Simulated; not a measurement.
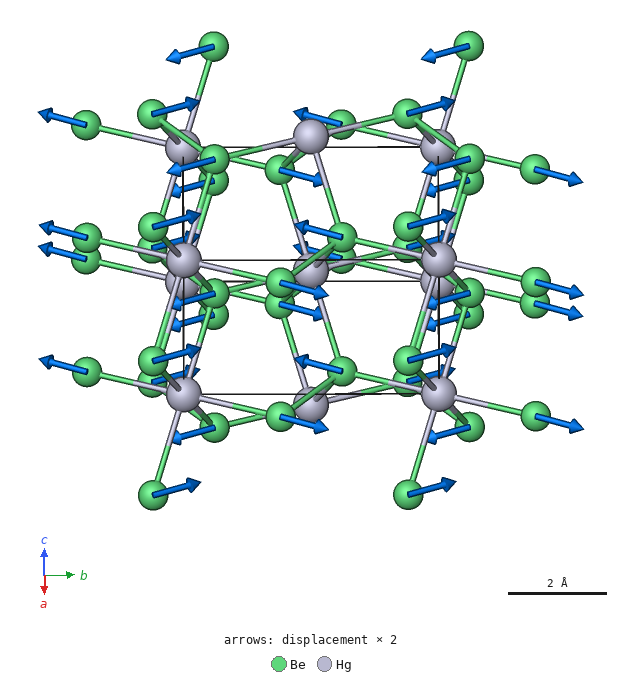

A relaxation of solid Be2Hg (built on the marcasite_58 type) (coarse preliminary run). The starting structure is drawn; blue arrows show the displacements (the part carried along by the change of the cell is left out), magnified 2 times.

A ball-and-stick model of the cell of the calculation, seen from a free direction.

Case: marcasite type (Pnnm, No. 58).

All numbers below come from an electronic-structure code, DFT PBE, scalar-relativistic, plane waves, PAW.

Input file:
```yaml
crystal:
  lattice:
    - [4.290928307, 0.0, 0.0]
    - [0.0, 5.2370448846, 0.0]
    - [0.0, 0.0, 3.2693154882]
  atoms:
    - { symbol: Be, position: [0.2004, 0.3787, 0.0] }
    - { symbol: Be, position: [0.7996, 0.6213, 0.0] }
    - { symbol: Be, position: [0.7004, 0.1213, 0.5] }
    - { symbol: Be, position: [0.2996, 0.8787, 0.5] }
    - { symbol: Hg, position: [0.0, 0.0, 0.0] }
    - { symbol: Hg, position: [0.5, 0.5, 0.5] }
basis:
  ecutwfc: 420
kpoints:
  mp_grid: { grid: [4, 4, 6] }
hamiltonian:
  xc: pbe
scf:
  occupations: { method: gaussian, width: 0.1 }
  lower_state_search: "off"
output:
  forces: true
  stress: true
  eigenvalues: true
relax:
  adjacent_minimum: "off"
  f_tol: 0.04
  max_steps: 70
  cell: { stress_tol: 0.4 }
```

Launched with:
```bash
dft run input.yaml --threads 1 --pin off --max-ram 2560MiB --backend cpu --events-out ev --progress --plain --runs-dir out
```

What happened in the run?

The largest moves relative to the cell, 0.56 Å, are those of Be1, Be2, Be3 and Be4. Be3 goes along [1 −3 0]. Hg stays in place. Cell: a 4.291 → 5.277 Å (+23.0 %), b 5.237 → 4.128 Å (−21.2 %), c 3.269 → 4.111 Å (+25.7 %). Volume +21.9 %. Near-neighbour distances that change, for instance: Be1–Hg5 3.365 → 2.446 Å, Be1–Be2 2.138 → 2.625 Å, Be1–Hg5 (another image) 2.162 → 2.446 Å, Be1–Hg6 2.174 → 2.446 Å. New bonds form: Be1–Hg5 (3.37 → 2.45 Å), Be2–Hg5 (3.37 → 2.45 Å), Be3–Hg6 (3.37 → 2.45 Å), Be4–Hg6 (3.37 → 2.45 Å). Among the angles between lasting bonds that change: Be1–Hg6–Be4 91.9° → 73.1°, Be1–Hg6–Be3 88.1° → 106.9°, Hg6–Be2–Hg6 97.5° → 114.4°. Within 0.06 Å the space group is Pnnm at the start and I4/mmm at the end; at a tighter tolerance small leftover displacements or strains of the cell lower it. The energy falls by 822 meV per atom in 14 accepted moves (19 points after the start). The largest force component goes from 0.73 to 0.0086 eV/Å. Pressure: 39.89 GPa at the start and −0.07 GPa at the end. The line search rejected the trial steps at points 9, 10, 16 of the run. The SCF was repeated twice at an unchanged geometry on a basis and grid sized afresh for the cell, which shifted the energy by 29.6 meV per atom at most. Cost: 82 s on 1 thread of Arm Neoverse V2, with other jobs on the host, peak memory 0.37 GiB.
